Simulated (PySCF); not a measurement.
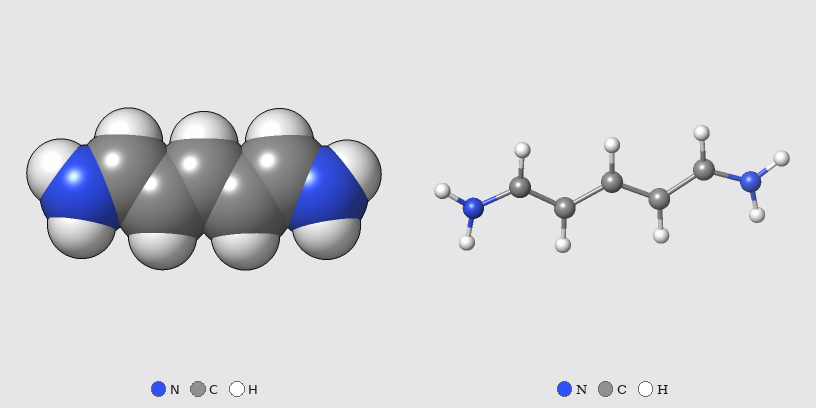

Both panels show the same species.

Charge +1, singlet. The computed structure is the end point of a PBE0-D3(BJ)/def2-SVP optimisation. No frequency run is at hand to confirm it as a minimum.

**Which formula does it have?**

C5H9N2(+), 16 atoms: 5 carbon, 9 hydrogen and 2 nitrogen.

**Count the bonded pairs by element.**

5 C–H, 4 C–C, 4 N–H, 2 C–N.

**Give the symmetry (Schoenflies symbol).**

C2v.

**Describe its rings.**

It has no ring.

**Write the SMILES.**

N/C=C/C=C/C=[NH2+]

Cost: the PBE0-D3(BJ)/def2-SVP geometry optimisation behind this (16 atoms in its input) took 51 s on one thread (processor not recorded).
